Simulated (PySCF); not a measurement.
## Run report: B₂SiH₅O₂, property calculation (part 1 of 2)

System: B₂SiH₅O₂, multiplicity 2, SMILES BO[B]O[SiH3].
Method: HF/cc-pVDZ, UHF (PySCF 2.14.0).

The geometry comes from this level: GFN2-xTB.

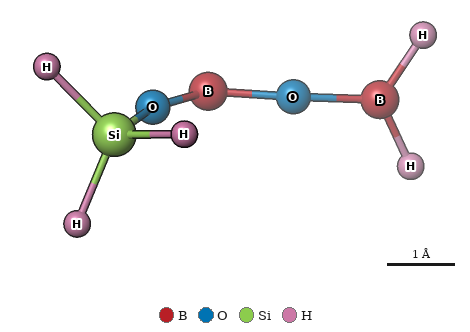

Figure 1. The structure (ball-and-stick view, seen at a tilt). Bond lengths as drawn: B–H 1.18 Å, B–O 1.28 to 1.32 Å, H–Si 1.46 Å and O–Si 1.62 Å.

## Input (input.py)
```python
from pyscf import gto

molecule = gto.M(
    atom='''
B     -3.461014     3.063926     2.003242
O     -2.458401     0.955143     1.114617
B     -1.807088    -1.231667     0.287635
O      0.354286    -2.044514    -0.661801
Si     3.243148    -2.119914    -1.674071
H     -3.318926     3.486734     4.186159
H     -4.502424     4.436869     0.590350
H      3.024639    -2.105476    -4.427118
H      4.227941    -4.492219    -0.656170
H      4.697859     0.051098    -0.762845
''',
    spin=1,
    verbose=4,
    charge=0,
    basis='cc-pvdz',
    unit='bohr',
    max_memory=1860,
)

calc0 = molecule.UHF()
calc0 = calc0.density_fit(auxbasis='def2-universal-jkfit')
calc0.conv_tol = 1e-10
calc0.kernel()
if not calc0.converged:
    calc0 = calc0.newton().run(calc0.mo_coeff, calc0.mo_occ)

e_final = calc0.e_tot
print(f'total energy: {e_final:.8f} hartree')
calc0.analyze()
quad = calc0.quad_moment()
```

Launch command:
```bash
OMP_NUM_THREADS=1 python input.py
```

## What the program printed
```
PySCF version 2.14.0

[INPUT] num. atoms = 10
[INPUT] num. electrons = 45
[INPUT] charge = 0
[INPUT] spin (= nelec alpha-beta = 2S) = 1
[INPUT] symmetry False subgroup None
[INPUT] Mole.unit = bohr
[INPUT] Symbol           X                Y                Z      unit          X                Y                Z       unit  Magmom
[INPUT]  1 B     -1.831489735475   1.621359815145   1.060070014358 AA   -3.461014000000   3.063926000000   2.003242000000 Bohr   0.0
[INPUT]  2 O     -1.300929784503   0.505439908770   0.589829915304 AA   -2.458401000000   0.955143000000   1.114617000000 Bohr   0.0
[INPUT]  3 B     -0.956269787727  -0.651770107842   0.152209887063 AA   -1.807088000000  -1.231667000000   0.287635000000 Bohr   0.0
[INPUT]  4 O      0.187480077348  -1.081910216207  -0.350210007364 AA    0.354286000000  -2.044514000000  -0.661801000000 Bohr   0.0
[INPUT]  5 Si     1.716200013241  -1.121810177910  -0.885880222662 AA    3.243148000000  -2.119914000000  -1.674071000000 Bohr   0.0
[INPUT]  6 H     -1.756300003930   1.845100173340   2.215219944088 AA   -3.318926000000   3.486734000000   4.186159000000 Bohr   0.0
[INPUT]  7 H     -2.382580174699   2.347889962637   0.312399766467 AA   -4.502424000000   4.436869000000   0.590350000000 Bohr   0.0
[INPUT]  8 H      1.600570030060  -1.114169917339  -2.342729955654 AA    3.024639000000  -2.105476000000  -4.427118000000 Bohr   0.0
[INPUT]  9 H      2.237330026314  -2.377179921262  -0.347230210489 AA    4.227941000000  -4.492219000000  -0.656170000000 Bohr   0.0
[INPUT] 10 H      2.485999922915   0.027039897124  -0.403680189464 AA    4.697859000000   0.051098000000  -0.762845000000 Bohr   0.0

nuclear repulsion = 189.494920392447
number of shells = 40
number of NR pGTOs = 180
number of NR cGTOs = 99
basis = cc-pvdz
ecp = {}

******** <class 'pyscf.df.df_jk.DFUHF'> ********
method = DFUHF
initial guess = minao
damping factor = 0
level_shift factor = 0
DIIS = <class 'pyscf.scf.diis.CDIIS'>
diis_start_cycle = 1
diis_space = 8
diis_damp = 0
SCF conv_tol = 1e-10
SCF conv_tol_grad = None
SCF max_cycles = 50
direct_scf = False
number electrons alpha = 23  beta = 22
Set gradient conv threshold to 1e-05
******** <class 'pyscf.df.df.DF'> ********
auxbasis = def2-universal-jkfit
init E= -491.79136800387
  alpha nocc = 23  HOMO = -0.0920256852854564  LUMO = 0.0301877974224607
  beta  nocc = 22  HOMO = -0.339711462612631  LUMO = -0.0920256852854564

WARN: HOMO -0.0920256852854564 >= LUMO -0.0920256852854564

cycle= 1 E= -490.91642327456  delta_E= 0.875  |g|= 0.432  |ddm|= 1.98
  alpha nocc = 23  HOMO = -0.274221479675877  LUMO = 0.119692139616867
  beta  nocc = 22  HOMO = -0.430135882496699  LUMO = 0.0787922242690371
  HOMO = -0.274221479676  LUMO = 0.078792224269  gap/eV = 9.60599
cycle= 2 E= -491.007505857377  delta_E= -0.0911  |g|= 0.225  |ddm|= 0.503
  alpha nocc = 23  HOMO = -0.295983133480545  LUMO = 0.12167573343488
  beta  nocc = 22  HOMO = -0.455623262019932  LUMO = 0.0887137579268913
  HOMO = -0.295983133481  LUMO = 0.0887137579269  gap/eV = 10.46814
cycle= 3 E= -491.029418101018  delta_E= -0.0219  |g|= 0.0573  |ddm|= 0.175
  alpha nocc = 23  HOMO = -0.302283481530622  LUMO = 0.13121087119223
  beta  nocc = 22  HOMO = -0.447329386788309  LUMO = 0.102854425852066
  HOMO = -0.302283481531  LUMO = 0.102854425852  gap/eV = 11.02436
cycle= 4 E= -491.03284155657  delta_E= -0.00342  |g|= 0.0143  |ddm|= 0.11
  alpha nocc = 23  HOMO = -0.308770743457283  LUMO = 0.130066619562173
  beta  nocc = 22  HOMO = -0.44867158940063  LUMO = 0.102362983583645
  HOMO = -0.308770743457  LUMO = 0.102362983584  gap/eV = 11.18752
cycle= 5 E= -491.033209662855  delta_E= -0.000368  |g|= 0.00645  |ddm|= 0.0452
  alpha nocc = 23  HOMO = -0.310013711711453  LUMO = 0.130099160500879
  beta  nocc = 22  HOMO = -0.449025038711965  LUMO = 0.102668645684986
  HOMO = -0.310013711711  LUMO = 0.102668645685  gap/eV = 11.22966
cycle= 6 E= -491.033262106492  delta_E= -5.24e-05  |g|= 0.00301  |ddm|= 0.0168
  alpha nocc = 23  HOMO = -0.310312115520797  LUMO = 0.130317313038523
  beta  nocc = 22  HOMO = -0.448651074722178  LUMO = 0.103186341022505
  HOMO = -0.310312115521  LUMO = 0.103186341023  gap/eV = 11.25187
cycle= 7 E= -491.033271875338  delta_E= -9.77e-06  |g|= 0.000849  |ddm|= 0.00766
  alpha nocc = 23  HOMO = -0.310426220121752  LUMO = 0.130340178245231
  beta  nocc = 22  HOMO = -0.448681468923761  LUMO = 0.103233381371883
  HOMO = -0.310426220122  LUMO = 0.103233381372  gap/eV = 11.25625
cycle= 8 E= -491.033272932051  delta_E= -1.06e-06  |g|= 0.000299  |ddm|= 0.00191
  alpha nocc = 23  HOMO = -0.310369820327034  LUMO = 0.130325153484564
  beta  nocc = 22  HOMO = -0.448732361351989  LUMO = 0.103222232441072
  HOMO = -0.310369820327  LUMO = 0.103222232441  gap/eV = 11.25441
cycle= 9 E= -491.033273090037  delta_E= -1.58e-07  |g|= 0.000137  |ddm|= 0.00066
  alpha nocc = 23  HOMO = -0.310374164393147  LUMO = 0.130328300962518
  beta  nocc = 22  HOMO = -0.448751917537416  LUMO = 0.10322936544108
  HOMO = -0.310374164393  LUMO = 0.103229365441  gap/eV = 11.25473
cycle= 10 E= -491.033273126584  delta_E= -3.65e-08  |g|= 5.8e-05  |ddm|= 0.000342
  alpha nocc = 23  HOMO = -0.310366978704973  LUMO = 0.130325161194145
  beta  nocc = 22  HOMO = -0.448769477239112  LUMO = 0.103228591899094
  HOMO = -0.310366978705  LUMO = 0.103228591899  gap/eV = 11.25451
cycle= 11 E= -491.033273133613  delta_E= -7.03e-09  |g|= 2.05e-05  |ddm|= 0.000154
  alpha nocc = 23  HOMO = -0.310366742755702  LUMO = 0.130325692645713
  beta  nocc = 22  HOMO = -0.448770400228731  LUMO = 0.103231517246419
  HOMO = -0.310366742756  LUMO = 0.103231517246  gap/eV = 11.25458
cycle= 12 E= -491.033273134449  delta_E= -8.35e-10  |g|= 7.28e-06  |ddm|= 4.99e-05
  alpha nocc = 23  HOMO = -0.310366623924141  LUMO = 0.13032568947669
  beta  nocc = 22  HOMO = -0.448770527231192  LUMO = 0.103232011743225
  HOMO = -0.310366623924  LUMO = 0.103232011743  gap/eV = 11.25459
cycle= 13 E= -491.03327313456  delta_E= -1.12e-10  |g|= 3.13e-06  |ddm|= 1.69e-05
  alpha nocc = 23  HOMO = -0.310366654447543  LUMO = 0.130325627947055
  beta  nocc = 22  HOMO = -0.448770543117567  LUMO = 0.103232410306653
  HOMO = -0.310366654448  LUMO = 0.103232410307  gap/eV = 11.25460
cycle= 14 E= -491.033273134581  delta_E= -2.1e-11  |g|= 1.52e-06  |ddm|= 7.41e-06
  alpha nocc = 23  HOMO = -0.310366639158363  LUMO = 0.130325691894012
  beta  nocc = 22  HOMO = -0.44877036683484  LUMO = 0.103232508188799
  HOMO = -0.310366639158  LUMO = 0.103232508189  gap/eV = 11.25461
```

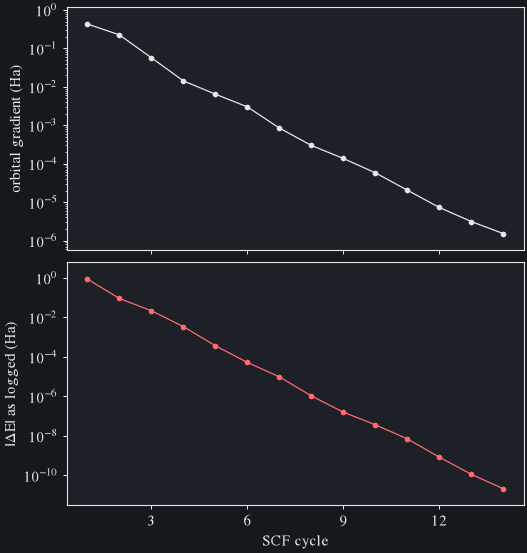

Figure 2. Convergence of the self-consistent field: orbital gradient and size of the energy change against the SCF cycle. The residual falls at every step.

```
Extra cycle  E= -491.033273134583  delta_E= -1.36e-12  |g|= 9.86e-07  |ddm|= 1.95e-06
converged SCF energy = -491.033273134583  <S^2> = 0.75366455  2S+1 = 2.0036612
total energy: -491.03327313 hartree
**** SCF Summaries ****
Total Energy =                        -491.033273134582771
Nuclear Repulsion Energy =             189.494920392447000
One-electron Energy =                -1053.044453427123244
Two-electron Energy =                  372.516259900093416
Two-electron Coulomb Energy =          419.207265502675455
DFT Exchange-Correlation Energy =      -46.691005602582038
HOMO-LUMO gap [eV] =                    11.254606056006486
**** MO energy ****
                             alpha | beta                alpha | beta
MO #1   energy= -68.820118800593   | -68.8199435493172  occ= 1 | 1
MO #2   energy= -20.5920588537361  | -20.5903567500406  occ= 1 | 1
MO #3   energy= -20.5680175080697  | -20.5646327398492  occ= 1 | 1
MO #4   energy= -7.68294491301105  | -7.66325914493497  occ= 1 | 1
MO #5   energy= -7.64882776691971  | -7.64815723893124  occ= 1 | 1
MO #6   energy= -6.1662161468953   | -6.16594524976972  occ= 1 | 1
MO #7   energy= -4.27432416744519  | -4.27368911115321  occ= 1 | 1
MO #8   energy= -4.27172243901067  | -4.27160906622125  occ= 1 | 1
MO #9   energy= -4.27165246234052  | -4.27150279685304  occ= 1 | 1
MO #10  energy= -1.42481378728     | -1.41727039220588  occ= 1 | 1
MO #11  energy= -1.37514120034432  | -1.36592797997672  occ= 1 | 1
MO #12  energy= -0.882806198974232 | -0.869287103202729 occ= 1 | 1
MO #13  energy= -0.818731730713251 | -0.80772215024663  occ= 1 | 1
MO #14  energy= -0.652766698991142 | -0.64854069908645  occ= 1 | 1
MO #15  energy= -0.646656485384481 | -0.645834991109046 occ= 1 | 1
MO #16  energy= -0.638598811825665 | -0.619749552376303 occ= 1 | 1
MO #17  energy= -0.621414040074404 | -0.606804416991797 occ= 1 | 1
MO #18  energy= -0.583032209235292 | -0.584049100928804 occ= 1 | 1
MO #19  energy= -0.567185614433222 | -0.558751225405409 occ= 1 | 1
MO #20  energy= -0.47987189715467  | -0.478494536749914 occ= 1 | 1
MO #21  energy= -0.47638285980012  | -0.471060839035431 occ= 1 | 1
MO #22  energy= -0.446913989085283 | -0.44877036683484  occ= 1 | 1
MO #23  energy= -0.310366639158363 | 0.103232508188799  occ= 1 | 0
MO #24  energy= 0.113215458428822  | 0.130325691894012  occ= 0 | 0
MO #25  energy= 0.141865130179934  | 0.168672228498378  occ= 0 | 0
MO #26  energy= 0.16278048263843   | 0.195060087167243  occ= 0 | 0
MO #27  energy= 0.197579161412829  | 0.202742118995983  occ= 0 | 0
MO #28  energy= 0.205778471631343  | 0.211463294399064  occ= 0 | 0
MO #29  energy= 0.234873458711073  | 0.236827123809454  occ= 0 | 0
MO #30  energy= 0.244598295249117  | 0.25153750381068   occ= 0 | 0
MO #31  energy= 0.277002085000877  | 0.280069036367324  occ= 0 | 0
MO #32  energy= 0.319907655151883  | 0.331445481810801  occ= 0 | 0
MO #33  energy= 0.326637042794579  | 0.340529798173275  occ= 0 | 0
MO #34  energy= 0.338247689302317  | 0.343429913264855  occ= 0 | 0
MO #35  energy= 0.39681639210476   | 0.398437171222978  occ= 0 | 0
MO #36  energy= 0.406092668664621  | 0.410292710471312  occ= 0 | 0
MO #37  energy= 0.408771404951233  | 0.415366976685306  occ= 0 | 0
MO #38  energy= 0.428163067252061  | 0.481611991952588  occ= 0 | 0
MO #39  energy= 0.493823240260225  | 0.501591364756826  occ= 0 | 0
MO #40  energy= 0.495568819949966  | 0.504461795509996  occ= 0 | 0
MO #41  energy= 0.52144128222895   | 0.530757347057548  occ= 0 | 0
MO #42  energy= 0.534108370035143  | 0.540084191230864  occ= 0 | 0
MO #43  energy= 0.542973134560422  | 0.55572896860862   occ= 0 | 0
MO #44  energy= 0.583454496157562  | 0.612084950981222  occ= 0 | 0
MO #45  energy= 0.610260965983741  | 0.615785013255629  occ= 0 | 0
MO #46  energy= 0.616907093529354  | 0.631058518367189  occ= 0 | 0
MO #47  energy= 0.626584470110364  | 0.636806582206254  occ= 0 | 0
MO #48  energy= 0.658722497878426  | 0.669709004525065  occ= 0 | 0
MO #49  energy= 0.70036618026643   | 0.711320906029812  occ= 0 | 0
MO #50  energy= 0.813436584372278  | 0.816131707874894  occ= 0 | 0
MO #51  energy= 0.814176119556834  | 0.827354505511887  occ= 0 | 0
MO #52  energy= 0.838058525075526  | 0.841266210601499  occ= 0 | 0
MO #53  energy= 0.844657867274493  | 0.87099476685527   occ= 0 | 0
MO #54  energy= 0.921815867840887  | 0.939898848571856  occ= 0 | 0
MO #55  energy= 0.960123780804051  | 0.996912086437109  occ= 0 | 0
MO #56  energy= 0.963425961936087  | 1.00412626627709   occ= 0 | 0
MO #57  energy= 1.0697572827574    | 1.07653271984816   occ= 0 | 0
MO #58  energy= 1.11843740405568   | 1.11954188668074   occ= 0 | 0
MO #59  energy= 1.13136519969889   | 1.13568511927143   occ= 0 | 0
MO #60  energy= 1.1532534300416    | 1.16624000914722   occ= 0 | 0
MO #61  energy= 1.19525987064896   | 1.20866811553388   occ= 0 | 0
MO #62  energy= 1.2528183376665    | 1.25659450526432   occ= 0 | 0
MO #63  energy= 1.34737801953947   | 1.35408658265659   occ= 0 | 0
MO #64  energy= 1.41896473153644   | 1.42638776126489   occ= 0 | 0
MO #65  energy= 1.44835306543654   | 1.45028463782478   occ= 0 | 0
MO #66  energy= 1.4536148923069    | 1.45412789119901   occ= 0 | 0
MO #67  energy= 1.47129874145239   | 1.47139603910787   occ= 0 | 0
MO #68  energy= 1.51282010205986   | 1.51360736035808   occ= 0 | 0
MO #69  energy= 1.518488969091     | 1.52358090811111   occ= 0 | 0
MO #70  energy= 1.60736486887214   | 1.61628489809746   occ= 0 | 0
MO #71  energy= 1.6878629186729    | 1.6915919470592    occ= 0 | 0
MO #72  energy= 1.70112155135591   | 1.7044380501228    occ= 0 | 0
MO #73  energy= 1.7311577427384    | 1.73588385278494   occ= 0 | 0
MO #74  energy= 1.77247051158763   | 1.77795896310917   occ= 0 | 0
MO #75  energy= 1.85019443961178   | 1.85076993918771   occ= 0 | 0
MO #76  energy= 1.90390075047702   | 1.90531585156565   occ= 0 | 0
MO #77  energy= 1.93578620116839   | 1.9364358765688    occ= 0 | 0
MO #78  energy= 1.94909693669307   | 1.95051971035043   occ= 0 | 0
MO #79  energy= 1.96993581197123   | 1.97388270690635   occ= 0 | 0
```

Cost: the PySCF run behind this (10 atoms in its input) took 3.6 s of wall time on one thread of Arm Neoverse V1. The host was shared, so the time is rough.
